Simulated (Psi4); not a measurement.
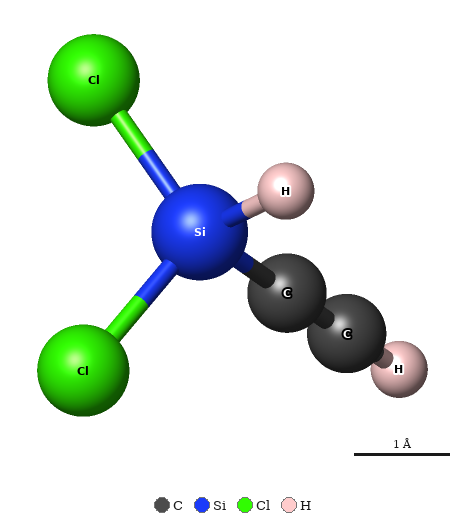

*The structure as given in the input (ball-and-stick view, seen at a tilt).*

**Run report: C2H2Cl2Si, single-point calculation**

The run: single-point calculation of C2H2Cl2Si, SMILES C#C[SiH](Cl)Cl. Method and program: MP2/def2-SVPD, RHF (Psi4 1.11).

The geometry comes from this level: PBE0-D4/def2-TZVP.

## Input file (calc.dat)
```
memory 1.6 GB

molecule mol {
  C      0.222100    -0.669300     1.881600
  C      0.127700    -0.285200     0.743200
  Si     0.012700     0.282700    -0.968900
  Cl    -1.510600    -0.698400    -1.899200
  Cl    -0.353700     2.286200    -0.986900
  H      0.302500    -1.008200     2.889500
  H      1.260700     0.024000    -1.705100
  symmetry c1
}

set basis def2-SVPD
set scf_type df
set num_frozen_docc 17
set guess sad

energy("mp2")
```

Run as:
```bash
psi4 calc.dat calc.out -n 1
```

## What the program printed
```
Psi4 1.11 release

   => Loading Basis Set <=

    Name: DEF2-SVPD
    Role: ORBITAL
    Keyword: BASIS

         ---------------------------------------------------------
                                   SCF
                              RHF Reference
                        1 Threads,   1525 MiB Core
         ---------------------------------------------------------

  ==> Geometry <==

    Molecular point group: c1
    Full point group: C1

    Geometry (in Angstrom), charge = 0, multiplicity = 1:

       Center              X                  Y                   Z               Mass
    ------------   -----------------  -----------------  -----------------  -----------------
         C            0.698691290378    -1.080714540623     2.650896901181    12.000000000000
         C            0.604291290378    -0.696614540623     1.512496901181    12.000000000000
         SI           0.489291290378    -0.128714540623    -0.199603098819    27.976926534650
         CL          -1.034008709622    -1.109814540623    -1.129903098819    34.968852682000
         CL           0.122891290378     1.874785459377    -0.217603098819    34.968852682000
         H            0.779091290378    -1.419614540623     3.658796901181     1.007825032230
         H            1.737291290378    -0.387414540623    -0.935803098819     1.007825032230

  Running in c1 symmetry.

  Rotational constants: A =      0.08028  B =      0.07432  C =      0.04170 [cm^-1]
  Rotational constants: A =   2406.77855  B =   2227.93725  C =   1250.13458 [MHz]
  Nuclear repulsion =  308.263201567225224

  Charge       = 0
  Multiplicity = 1
  Electrons    = 62
  Nalpha       = 31
  Nbeta        = 31

  ==> Algorithm <==

  SCF Algorithm Type is DF.
  DIIS enabled.
  MOM disabled.
  Fractional occupation disabled.
  Guess Type is SAD.
  Energy threshold   = 1.00e-08
  Density threshold  = 1.00e-08
  Integral threshold = 1.00e-12

  ==> Primary Basis <==

  Basis Set: DEF2-SVPD
    Blend: DEF2-SVPD
    Number of shells: 56
    Number of basis functions: 134
    Number of Cartesian functions: 144
    Spherical Harmonics?: true
    Max angular momentum: 2

   => Loading Basis Set <=

    Name: (DEF2-SVPD AUX)
    Role: JKFIT
    Keyword: DF_BASIS_SCF

  ==> Integral Setup <==

  DFHelper Memory: AOs need 0.080 GiB; user supplied 1.118 GiB.
  SCF_SUBTYPE=INCORE selected. In-core MEM_DF algorithm will be used.
  Using in-core AOs.

  ==> MemDFJK: Density-Fitted J/K Matrices <==

    J tasked:                   Yes
    K tasked:                   Yes
    wK tasked:                   No
    Memory [MiB]:              1144
    Algorithm:                 Core
    Schwarz Cutoff:           1E-12
    Mask sparsity (%):       2.8291
    Fitting Condition:        1E-10

   => Auxiliary Basis Set <=

  Basis Set: (DEF2-SVPD AUX)
    Blend: DEF2-UNIVERSAL-JKFIT
    Number of shells: 176
    Number of basis functions: 570
    Number of Cartesian functions: 683
    Spherical Harmonics?: true
    Max angular momentum: 4

  Minimum eigenvalue in the overlap matrix is 3.8919821019E-05.
  Reciprocal condition number of the overlap matrix is 4.8433215951E-06.
    Using symmetric orthogonalization.

  ==> Pre-Iterations <==

  SCF Guess: Superposition of Atomic Densities via on-the-fly atomic UHF (no occupation information).

   -------------------------
    Irrep   Nso     Nmo
   -------------------------
     A        134     134
   -------------------------
    Total     134     134
   -------------------------

  ==> Iterations <==

                           Total Energy        Delta E     RMS |[F,P]|

   @DF-RHF iter SAD: -1283.78796725658754   -1.28379e+03   0.00000e+00
   @DF-RHF iter   1: -1284.39959201779493   -6.11625e-01   2.26441e-03 ADIIS/DIIS
   @DF-RHF iter   2: -1284.45202748353518   -5.24355e-02   8.66486e-04 ADIIS/DIIS
   @DF-RHF iter   3: -1284.46021653332741   -8.18905e-03   1.64536e-04 ADIIS/DIIS
   @DF-RHF iter   4: -1284.46079491747901   -5.78384e-04   3.40499e-05 DIIS
   @DF-RHF iter   5: -1284.46082018151969   -2.52640e-05   1.05457e-05 DIIS
   @DF-RHF iter   6: -1284.46082277531514   -2.59380e-06   3.14698e-06 DIIS
   @DF-RHF iter   7: -1284.46082297937346   -2.04058e-07   1.58403e-06 DIIS
   @DF-RHF iter   8: -1284.46082302785021   -4.84767e-08   5.41419e-07 DIIS
   @DF-RHF iter   9: -1284.46082303757771   -9.72750e-09   2.49806e-07 DIIS
   @DF-RHF iter  10: -1284.46082304138395   -3.80624e-09   1.23925e-07 DIIS
   @DF-RHF iter  11: -1284.46082304267861   -1.29467e-09   2.66406e-08 DIIS
   @DF-RHF iter  12: -1284.46082304272340   -4.47926e-11   5.96373e-09 DIIS
  Energy and wave function converged.

  ==> Post-Iterations <==

    Orbital Energies [Eh]
    ---------------------

    Doubly Occupied:

       1A   -104.813731     2A   -104.813725     3A    -68.869555
       4A    -11.278213     5A    -11.246456     6A    -10.575532
       7A    -10.575524     8A     -8.050220     9A     -8.050215
      10A     -8.047607    11A     -8.047592    12A     -8.047538
      13A     -8.047534    14A     -6.227894    15A     -4.340074
      16A     -4.339084    17A     -4.337819    18A     -1.133074
      19A     -1.101778    20A     -1.038984    21A     -0.789764
      22A     -0.726803    23A     -0.609127    24A     -0.569787
      25A     -0.566996    26A     -0.495400    27A     -0.487665
      28A     -0.469560    29A     -0.467720    30A     -0.430586
      31A     -0.428326

    Virtual:

      32A      0.080522    33A      0.091160    34A      0.091493
      35A      0.111295    36A      0.112784    37A      0.126417
      38A      0.138029    39A      0.143287    40A      0.155789
      41A      0.158808    42A      0.162439    43A      0.182339
      44A      0.192173    45A      0.213833    46A      0.224605
      47A      0.240873    48A      0.254396    49A      0.263107
      50A      0.274452    51A      0.292739    52A      0.295726
      53A      0.302159    54A      0.323626    55A      0.345644
      56A      0.361831    57A      0.367313    58A      0.383698
      59A      0.386934    60A      0.400056    61A      0.403649
      62A      0.405171    63A      0.419028    64A      0.420172
      65A      0.439630    66A      0.447844    67A      0.448497
      68A      0.455956    69A      0.494552    70A      0.503014
      71A      0.503376    72A      0.515008    73A      0.515313
      74A      0.523371    75A      0.559188    76A      0.573160
      77A      0.591914    78A      0.597152    79A      0.624126
      80A      0.652526    81A      0.687903    82A      0.764424
      83A      0.803771    84A      0.822262    85A      0.839146
      86A      0.842660    87A      0.924182    88A      0.926090
      89A      0.963730    90A      1.024641    91A      1.042449
      92A      1.053776    93A      1.091887    94A      1.092210
      95A      1.189045    96A      1.210999    97A      1.211093
      98A      1.233988    99A      1.236971   100A      1.240390
     101A      1.243246   102A      1.250685   103A      1.261504
     104A      1.290929   105A      1.307263   106A      1.370770
     107A      1.373135   108A      1.384134   109A      1.408423
     110A      1.415049   111A      1.463863   112A      1.464525
     113A      1.501137   114A      1.539014   115A      1.564632
     116A      1.756313   117A      1.783142   118A      1.808904
     119A      1.822508   120A      1.833492   121A      1.977143
     122A      1.980530   123A      2.027105   124A      2.048233
     125A      2.149319   126A      2.168253   127A      2.318611
     128A      2.328697   129A      2.486313   130A      2.529380
     131A      3.072127   132A      3.074929   133A      3.174534
     134A      4.122393

    Final Occupation by Irrep:
              A
    DOCC [    31 ]
    NA   [    31 ]
    NB   [    31 ]

  @DF-RHF Final Energy: -1284.46082304272340

   => Energetics <=

    Nuclear Repulsion Energy =            308.2632015672252237
    One-Electron Energy =               -2387.4002858376634322
    Two-Electron Energy =                 794.6762612277145763
    Total Energy =                      -1284.4608230427236322

Computation Completed

Properties will be evaluated at   0.000000,   0.000000,   0.000000 [a0]

Properties computed using the SCF density matrix

 Multipole Moments:

 ------------------------------------------------------------------------------------
     Multipole            Electronic (a.u.)      Nuclear  (a.u.)        Total (a.u.)
 ------------------------------------------------------------------------------------

 L = 1.  Multiply by 2.5417464519 to convert [e a0] to [Debye]
 Dipole X            :         -2.7475289            3.2037661            0.4562372
 Dipole Y            :          2.0316427           -2.3971205           -0.3654777
 Dipole Z            :         -3.1642869            3.7819238            0.6176369
 Magnitude           :                                                    0.8504126

 ------------------------------------------------------------------------------------

	total time  =          4 seconds =       0.07 minutes

  //>>>>>>>>>>>>>>>>>>>>>>>>>>>>>>>>>>>//
  //               DFMP2               //
  //<<<<<<<<<<<<<<<<<<<<<<<<<<<<<<<<<<<//

   => Loading Basis Set <=

    Name: (DEF2-SVPD AUX)
    Role: RIFIT
    Keyword: DF_BASIS_MP2

	 --------------------------------------------------------
	                          DF-MP2
	      2nd-Order Density-Fitted Moller-Plesset Theory
	              RMP2 Wavefunction,   1 Threads

	 --------------------------------------------------------

   => Auxiliary Basis Set <=

  Basis Set: (DEF2-SVPD AUX)
    Blend: DEF2-SVPD-RI
    Number of shells: 130
    Number of basis functions: 408
    Number of Cartesian functions: 479
    Spherical Harmonics?: true
    Max angular momentum: 3

	 --------------------------------------------------------
	                 NBF =   134, NAUX =   408
	 --------------------------------------------------------
	   CLASS    FOCC     OCC    AOCC    AVIR     VIR    FVIR
	   PAIRS      17      31      14     103     103       0
	 --------------------------------------------------------

	-----------------------------------------------------------
	 ==================> DF-MP2 Energies <====================
	-----------------------------------------------------------
	 Reference Energy          =   -1284.4608230427234048 [Eh]
	 Singles Energy            =      -0.0000000000000000 [Eh]
	 Same-Spin Energy          =      -0.1669040841316949 [Eh]
	 Opposite-Spin Energy      =      -0.4746703893468855 [Eh]
	 Correlation Energy        =      -0.6415744734785804 [Eh]
	 Total Energy              =   -1285.1023975162020179 [Eh]
	-----------------------------------------------------------
	 ================> DF-SCS-MP2 Energies <==================
	-----------------------------------------------------------
	 SCS Same-Spin Scale       =       0.3333333333333333 [-]
	 SCS Opposite-Spin Scale   =       1.2000000000000000 [-]
	 SCS Same-Spin Energy      =      -0.0556346947105650 [Eh]
	 SCS Opposite-Spin Energy  =      -0.5696044672162626 [Eh]
	 SCS Correlation Energy    =      -0.6252391619268276 [Eh]
	 SCS Total Energy          =   -1285.0860622046502613 [Eh]
	-----------------------------------------------------------

	total time  =          0 seconds =       0.00 minutes

    Psi4 run time: 0:00:04.51
```

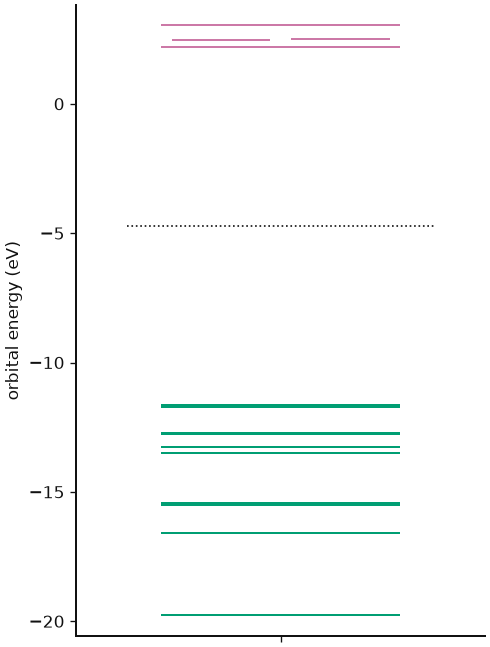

*Orbital energies near the frontier (SCF reference); the dotted line parts filled from empty levels, and levels within 0.02 eV of each other stand side by side.*

Highest filled −11.66 eV, lowest empty 2.19 eV, 13.85 eV apart.

## Summary

```tsv
quantity	value
outcome	converged
total energy	−1285.102398 hartree
SCF energy	−1284.460823 hartree
MP2 energy	−1285.102398 hartree
correlation energy	−0.641574 hartree
basis functions	134
HOMO of the SCF reference	−11.66 eV
LUMO of the SCF reference	2.19 eV
hardware	1 thread of AMD EPYC (Zen 3), 64 GiB of memory available, shared host
wall time	6.3 s
peak memory	0.28 GiB
```
